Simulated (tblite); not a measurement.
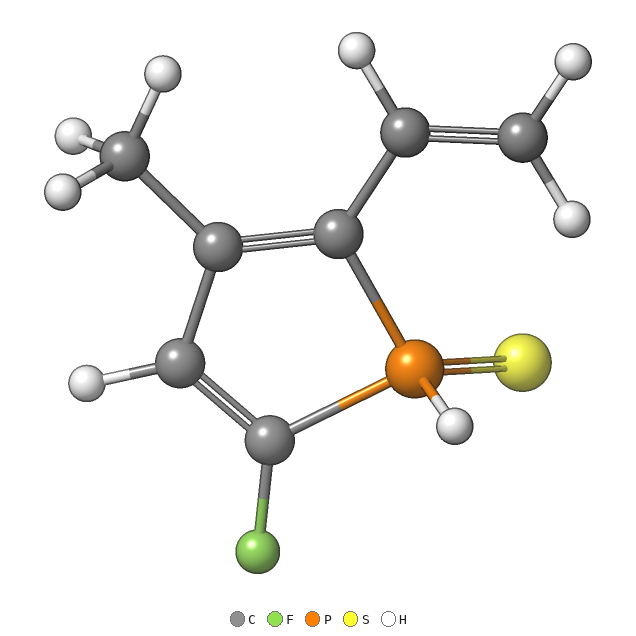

The computed structure is the end point of a GFN2-xTB optimisation. A GFN2-xTB frequency run at this geometry shows a minimum.

Draw it as a skeletal formula.

SMILES: C=CC1=C(C)C=C(F)[P@H]1=S

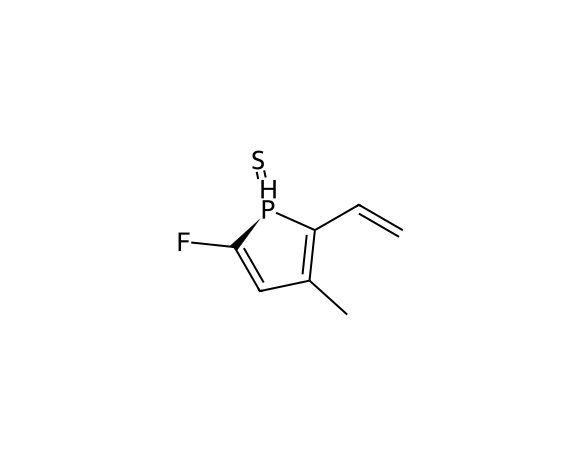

The GFN2-xTB harmonic vibrations run behind this (18 atoms in its input) took 0.95 s on one thread of Intel Xeon Platinum 8488C, with a peak memory of 0.18 GiB. The host was shared with other jobs.
